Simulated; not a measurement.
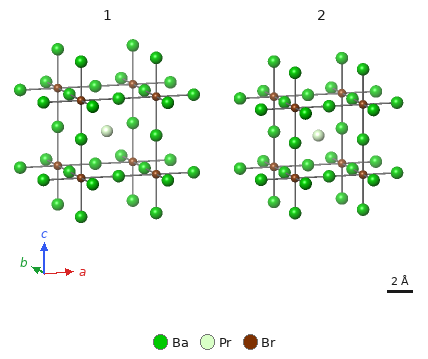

Two geometries of solid Ba3PrBr (a generated structure, set up in Pm-3m) (coarse preliminary run), drawn at one scale. One is the start of a relaxation, the other its converged end. The picture is a ball-and-stick view of the cell of the calculation, seen slightly off an axis.

Method: DFT PBE, scalar-relativistic, plane waves, PAW; 4f electrons in the core of a trivalent norm-conserving potential. Settings: plane-wave cutoff 660 eV; k-point mesh 4 × 4 × 4; occupations gaussian; smearing width 0.1 eV; no spin polarisation; cell and atoms relaxed; force threshold 0.04 eV/Å; at most 70 steps.

**Which geometry has the lower energy?**

Structure 1 is the relaxed one. The atoms keep their places relative to the cell (all moves are under 0.005 Å). Cell: a = b = c 5.708 → 6.311 Å (+10.6 %). Volume +35.2 %. Among the contacts that change: Ba–Br 2.854 → 3.156 Å. The space group stays Pm-3m (No. 221). After 3 accepted moves (4 points after the start) the energy has fallen by 325 meV per atom. All forces vanish by symmetry, so only the cell relaxes. Pressure: 9.94 GPa at the start and 0.26 GPa at the end. The SCF was repeated once at an unchanged geometry on a basis and grid sized afresh for the cell, which shifted the energy by 0.9 meV per atom at most. The run took 31 s on 1 thread of Arm Neoverse V2, with other jobs on the host, peak memory 0.56 GiB.
